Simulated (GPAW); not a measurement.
# Eigenchannels: H₂ in line between two Ga chains

The transmission of H₂ in line between two Ga chains is taken apart here into eigenchannels, independent ways through the junction (PBE in GPAW, DZP basis). They are numbered by size at each energy, so that one number can stand for different waves at different energies. The atoms stand where they were built, without relaxation. Both spins are treated alike.

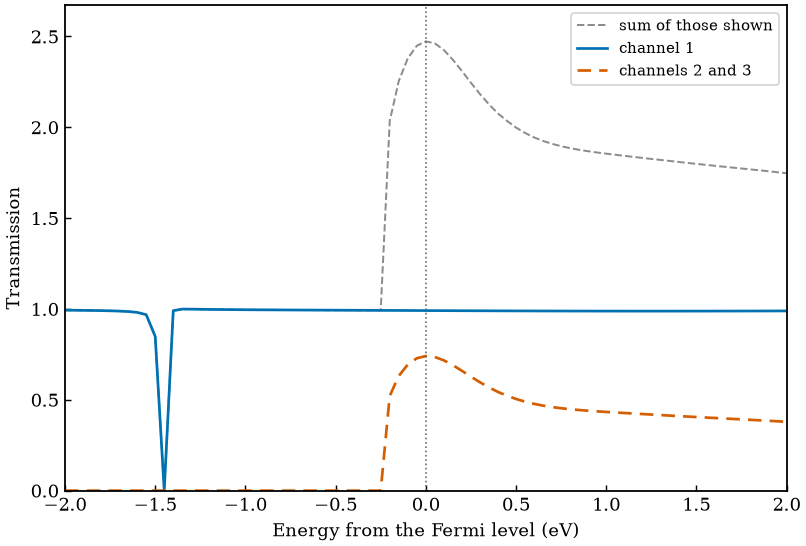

At the Fermi level channel 1, channel 2 and channel 3 pass 0.99, 0.74 and 0.74 of an electron wave for each spin. In this window channel 2 passes more than a tenth only from −0.20 eV on. The leads are straight, evenly spaced chains, which a free chain of such atoms needn't be.

Values given without a source come from calculations.

Measured cost: 25 s on 2 threads of AMD EPYC 9R45 (Zen 5), shared host (GPAW, transmission, PBE, LCAO, Ga5H, 12 atoms, k-mesh 1×1×3, basis dzp, transverse mesh 1×1).
